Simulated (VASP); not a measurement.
# InSe monolayer: electron bands under strain

InSe monolayer, a = 4.038 Å in the plane. Calculated in VASP with the PBE functional and spin–orbit coupling (a plane-wave cutoff of 350 eV and 9 × 9 × 1 k-points). Changes of the cell edges count from the unstrained cell. Each panel has its zero at its own valence-band top.

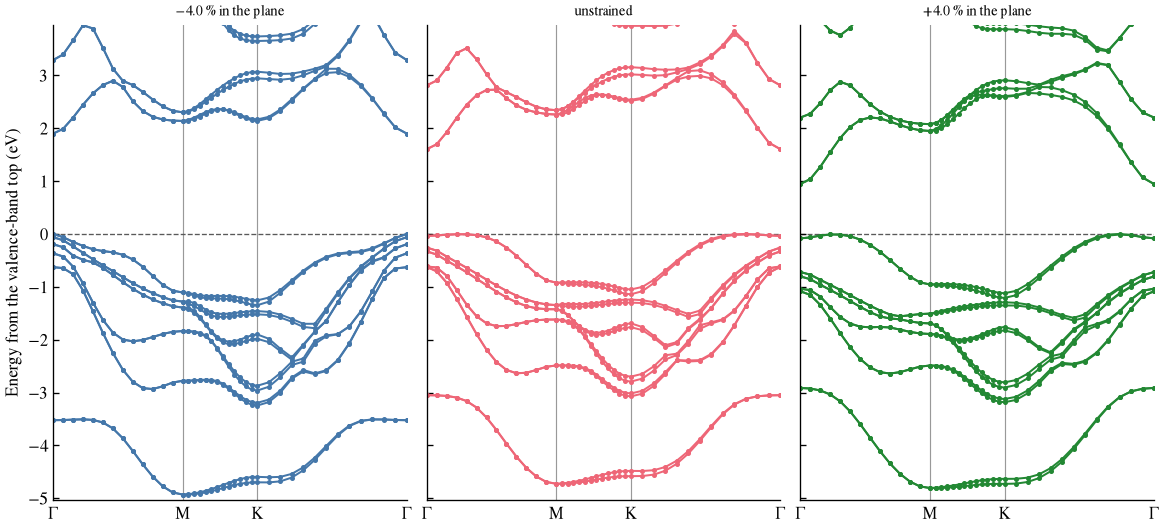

| cell | gap on the path (eV) | smallest vertical gap (eV) | valence top | conduction bottom |
| --- | --- | --- | --- | --- |
| −4.0 % in the plane | 1.90 | 1.90 | Γ | Γ |
| unstrained | 1.60 | 1.64 | between Γ and K (about 23 % of the way from Γ) | Γ |
| +4.0 % in the plane | 0.94 | 1.03 | between Γ and K (about 23 % of the way from Γ) | Γ |

The gap on this path is largest at −4.0 % in the plane, 1.90 eV, and smallest at +4.0 % in the plane, 0.94 eV. PBE as a rule gives too small a gap, so the measured one is probably larger.

What the underlying runs cost (VASP, SCF and bands, PBE+D3(BJ), spin-orbit, InSe, 4 atoms, k-mesh 9×9×1, cutoff 350 eV): 3 runs, 3 to 5.4 min each, on 4 MPI ranks of AMD EPYC 7571, shared host.
